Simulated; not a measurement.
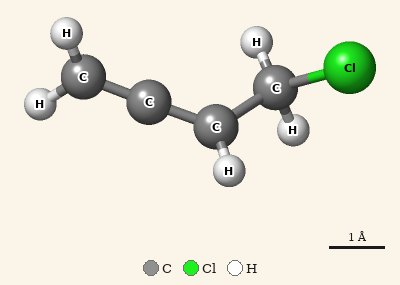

Starting structure of C4H5Cl. The picture is a ball-and-stick view, seen at a tilt.

The run was meant to prepare an end point of a later path (hydrogen shift) calculation, from a guessed geometry; whether the relaxed structure still is that end point isn't judged here.

All numbers below come from an electronic-structure code, RKS LDA/def2-SVP.

The input:
```yaml
crystal:
  periodic: [false, false, false]
  atoms:
    - { symbol: C, position_ang: [0.1636, 1.0293, 1.8521] }
    - { symbol: C, position_ang: [-0.1889, 0.2818, 0.8548] }
    - { symbol: C, position_ang: [-0.5186, -0.51, -0.1425] }
    - { symbol: C, position_ang: [0.2058, -0.4552, -1.4901] }
    - { symbol: Cl, position_ang: [0.8295, -2.0584, -1.9023] }
    - { symbol: H, position_ang: [0.992, 0.904, 2.4487] }
    - { symbol: H, position_ang: [-0.4851, 1.9275, 2.0838] }
    - { symbol: H, position_ang: [-1.2268, -1.2343, 0.0238] }
    - { symbol: H, position_ang: [-0.6221, -0.2153, -2.1976] }
    - { symbol: H, position_ang: [0.9336, 0.2795, -1.5278] }
basis:
  gaussian: { orbitals: def2-SVP }
hamiltonian:
  xc: lda
relax:
  f_tol: 0.02
  max_steps: 50
output:
  orbitals: {}
```

Command:
```bash
dft run input.yaml --threads 2 --pin off --max-ram 3072MiB --backend cpu --events-out ev --progress --plain --runs-dir out
```

> What does the optimiser find from here?

Over 7 accepted moves (8 points after the start) the energy falls by 12.2 kcal/mol. The largest force component goes from 4 to 0.02 eV/Å. The line search rejected the trial step at point 2 of the run, counted from 0. H7 moves most after the best rigid fit: 0.19 Å. By element the largest moves are H 0.19 Å, Cl 0.11 Å, C 0.08 Å. Some distances before and after: C1–H6 1.029 → 1.107 Å, C3–C4 1.531 → 1.484 Å, C1–H7 1.132 → 1.106 Å, C4–Cl5 1.769 → 1.792 Å. Among the angles between lasting bonds that change: C3–C4–H9 102.4° → 111.3°, C2–C1–H6 126.5° → 121.2°, Cl5–C4–H10 112.8° → 107.9°.

History of the run:

```json
{"step": "0", "E − E(0), kcal/mol": "0.00", "largest force component, eV/Å": "3.9801", "note": ""}
{"step": "1", "E − E(0), kcal/mol": "-10.84", "largest force component, eV/Å": "1.0737", "note": ""}
{"step": "2", "E − E(0), kcal/mol": "-9.52", "largest force component, eV/Å": "1.3861", "note": "rejected"}
{"step": "3", "E − E(0), kcal/mol": "-11.87", "largest force component, eV/Å": "0.2890", "note": ""}
{"step": "4", "E − E(0), kcal/mol": "-11.91", "largest force component, eV/Å": "0.2755", "note": ""}
{"step": "5", "E − E(0), kcal/mol": "-12.09", "largest force component, eV/Å": "0.2622", "note": ""}
{"step": "6", "E − E(0), kcal/mol": "-12.24", "largest force component, eV/Å": "0.0412", "note": ""}
{"step": "7", "E − E(0), kcal/mol": "-12.24", "largest force component, eV/Å": "0.0298", "note": ""}
{"step": "8", "E − E(0), kcal/mol": "-12.25", "largest force component, eV/Å": "0.0198", "note": ""}
```

The structure at the end:

```xyz
10

C     0.1529    1.0650    1.8471
C    -0.1761    0.2675    0.8637
C    -0.5024   -0.5262   -0.1311
C     0.1229   -0.4562   -1.4749
Cl    0.9286   -2.0014   -1.8943
H     0.9517    0.7934    2.5631
H    -0.3568    2.0348    2.0008
H    -1.2829   -1.2996    0.0198
H    -0.6380   -0.2784   -2.2650
H     0.8830    0.3500   -1.5263
```

The end point in the same view:

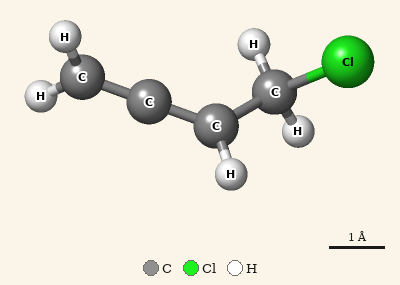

Time and hardware: the LDA/def2-SVP relaxation behind this (10 atoms in its input) needed 8.9 s of wall time on 2 threads of Arm Neoverse V2, with a peak memory of 0.13 GiB. The host was shared, so the time is rough. The program was a development build.
